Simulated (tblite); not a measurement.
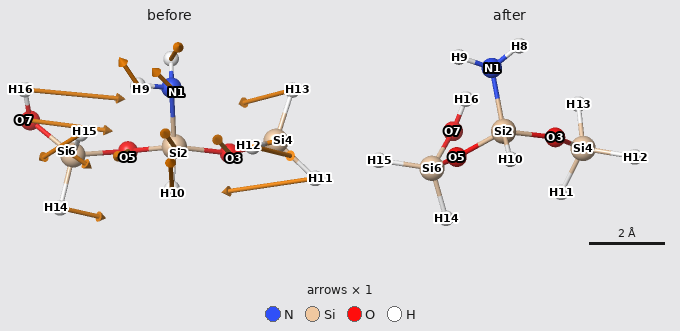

The structure of Si₃NH₉O₃ before (left) and after (right) a relaxation, at one scale. The orange arrows give the displacements, at their true length.

Style: ball-and-stick. Shown at a tilt.

All numbers below come from GFN2-xTB geometry optimisation, gas phase (tblite 0.8.0). 

Q: Describe what moved and what it gained.

A: After 204 geometry steps the energy has fallen by 43.4 kcal/mol. H11 moves most after the best rigid fit: 2.93 Å. Largest moves by element: H 2.93 Å, O 2.31 Å, Si 1.64 Å, N 1.04 Å. Among the contacts that change: Si2–Si4 2.744 → 3.115 Å, Si2–Si6 2.742 → 3.080 Å, O3–Si4 1.720 → 1.618 Å, Si2–O5 1.705 → 1.613 Å. Bond angles that change, for instance: Si2–O3–Si4 106.4° → 148.5°, Si2–O5–Si6 106.5° → 144.1°, Si6–O7–H16 105.0° → 119.9°. Among other motions, groups turn about O3–Si4 by about 175°, O5–Si6 by about 165°, Si2–O3 by about 155°.

Cost: the GFN2-xTB geometry optimisation behind this (16 atoms in its input) took 1.9 s on one thread of Intel Xeon Platinum 8375C, with a peak memory of 0.18 GiB. The host was shared with other jobs, which can slow a run.
